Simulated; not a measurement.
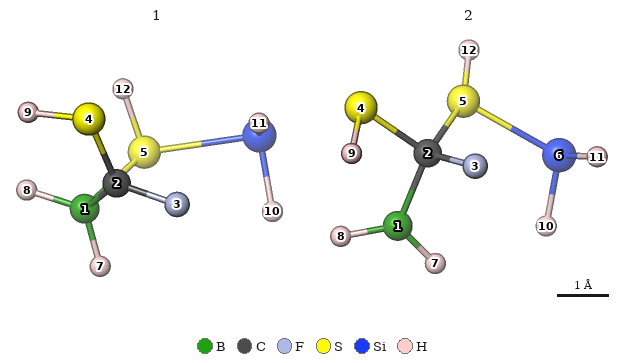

Two geometries of CH₆BFS₂Si, drawn at one scale. One is the start of a relaxation, the other its converged end. The picture is a ball-and-stick view, seen at a tilt.

All numbers below come from RKS B3LYP-D4/def2-SVP. Settings: no spin polarisation; force threshold 0.02 eV/Å; at most 50 steps.

### Which geometry has the lower energy?

Structure 1 is the relaxed one. The run was meant to prepare an end point of a later path (hydrogen shift) calculation, from a guessed geometry; whether the relaxed structure still is that end point isn't judged here. After 32 accepted moves (33 points after the start) the energy has fallen by 85.4 kcal/mol. Largest force component: 5.1 eV/Å at the start, 0.019 eV/Å at the end. The line search rejected the trial step at point 15 of the run, counted from 0. The atom that moves furthest after the best rigid fit is S5 (1.23 Å). By element the largest moves are S 1.23 Å, H 1.19 Å, C 0.82 Å, F 0.80 Å, Si 0.50 Å, B 0.37 Å. Some distances before and after: S4–S5 2.895 → 3.871 Å, C2–S5 1.835 → 2.744 Å, B1–S5 2.869 → 2.070 Å, S5–Si6 2.177 → 2.298 Å. New bonds form, among them: B1–S5 (2.87 → 2.07 Å). Bonds break, among them: C2–S5 (1.84 → 2.74 Å). Among the angles between lasting bonds that change: B1–C2–S4 109.1° → 128.5°, S5–Si6–H10 110.1° → 91.5°, S5–Si6–H11 110.0° → 97.2°. Among other motions, groups turn about S5–Si6 by about 65°. The run took 3.1 min on 2 threads of Intel(R) Xeon(R) Platinum 8259CL CPU @ 2.50GHz (Skylake/Cascade Lake) (shared host), peak memory 0.34 GiB.
